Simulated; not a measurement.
Input

```
crystal:
  periodic: [false, false, false]
  atoms:
    - { symbol: O, position_ang: [-0.7409, 1.4831, 1.6606] }
    - { symbol: C, position_ang: [0.2405, 0.9475, 1.3499] }
    - { symbol: C, position_ang: [0.1732, -0.4457, 0.806] }
    - { symbol: Al, position_ang: [-0.4803, -0.4718, -1.0308] }
    - { symbol: O, position_ang: [0.4693, -1.089, -2.4453] }
    - { symbol: Cl, position_ang: [-2.6144, 0.2491, -1.3878] }
    - { symbol: H, position_ang: [1.2232, 1.4558, 1.4871] }
    - { symbol: H, position_ang: [-0.3638, -1.0734, 1.4831] }
    - { symbol: H, position_ang: [1.242, -0.836, 0.8144] }
    - { symbol: H, position_ang: [0.9342, -0.2708, -2.7342] }
basis:
  gaussian: { orbitals: "6-31G*" }
hamiltonian:
  xc: r2scanh
relax:
  f_tol: 0.02
  max_steps: 50
output:
  orbitals: {}
```

Launched as:

```sh
dft run input.yaml --threads 2 --pin off --max-ram 3072MiB --backend cpu --events-out ev --progress --plain --runs-dir out
```

The fields are those of the run's last geometry, not of the input's.

Level of theory: RKS r2SCANh/6-31G* in the program.

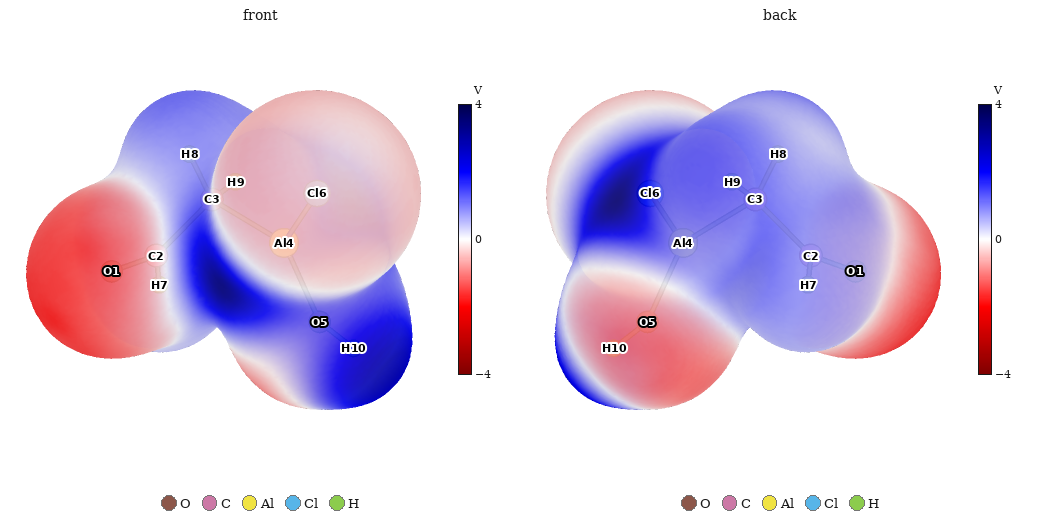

C2H4AlClO2. The electrostatic potential painted on the density surface at 0.002 e/bohr³, seen from the front and from behind; red is negative and blue positive.

> Where is the surface potential most negative and most positive?

The most negative region (about −1.6 V) lies over O1, the most positive (about +3.3 V) over Al4. O1 is a likely acceptor of a hydrogen bond.

The r2SCANh/6-31G* relaxation behind this (10 atoms in its input) took 1.7 min of wall time on 2 threads of Intel Xeon Platinum 8488C (Sapphire Rapids), with a peak memory of 0.28 GiB. The host was shared, so the time is rough. The program was a development build.
